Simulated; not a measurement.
```csv
atom,x (Å),y (Å),z (Å)
C,0.0734,1.2134,-0.7360
C,0.6234,-0.1951,-0.7891
C,1.0975,-2.8536,0.3220
C,2.5491,-2.7606,0.2756
F,0.0764,-0.8791,-1.8567
N,3.7028,-2.6569,0.2217
Se,0.2186,-1.1679,0.8890
H,0.5453,1.7875,0.0752
H,0.2853,1.7190,-1.6911
H,-1.0168,1.2040,-0.5846
H,1.7179,-0.2083,-0.9150
H,0.7821,-3.6221,1.0425
H,0.6967,-3.1132,-0.6682
```

Geometry: B3LYP/def2-SVP.

Level of theory: isolated molecule in a Gaussian basis; Kohn-Sham density functional theory, functional PBE0.

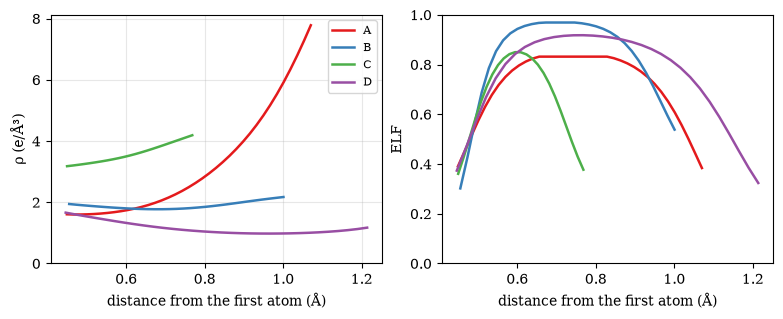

C₄H₆FNSe (SMILES C[C@H](F)[Se]CC#N). Electron density and electron localisation function along straight lines between neighbouring atoms. The curves leave out the atomic cores.

> Which curve belongs to which contact (C–C, C–F, C–N and C–Se)? The first atom named is at distance zero.

Curve A: C–F (1.38 Å): the density is about 2.1 e/Å³ at the midpoint, with its minimum of 1.6 e/Å³ about 0.5 Å from C; the ELF peaks at about 0.85 between the atoms, as expected for a shared but strongly polarised pair. Curve B: C–C (1.46 Å): ρ is about 1.8 e/Å³ halfway; the ELF peaks at about 0.95 between the atoms: localised, covalent bonding. Curve C: C–N (1.16 Å): ρ at the midpoint is about 3.4 e/Å³; the ELF peaks at about 0.85 between the atoms (a multiple bond). Curve D: C–Se (1.98 Å): ρ is about 0.98 e/Å³ halfway; the ELF peaks at about 0.90 between the atoms; a covalent bond.

Run time: the run behind this (13 atoms in its input) took 10 s of wall time on 2 threads of Intel Xeon at 2.7 GHz. Launch command: `dft run input.yaml --threads 2 --pin off --max-ram 5220MiB --events-out events.jsonl --progress --plain --runs-dir runs`. The host was shared with other jobs. The program was a development build.
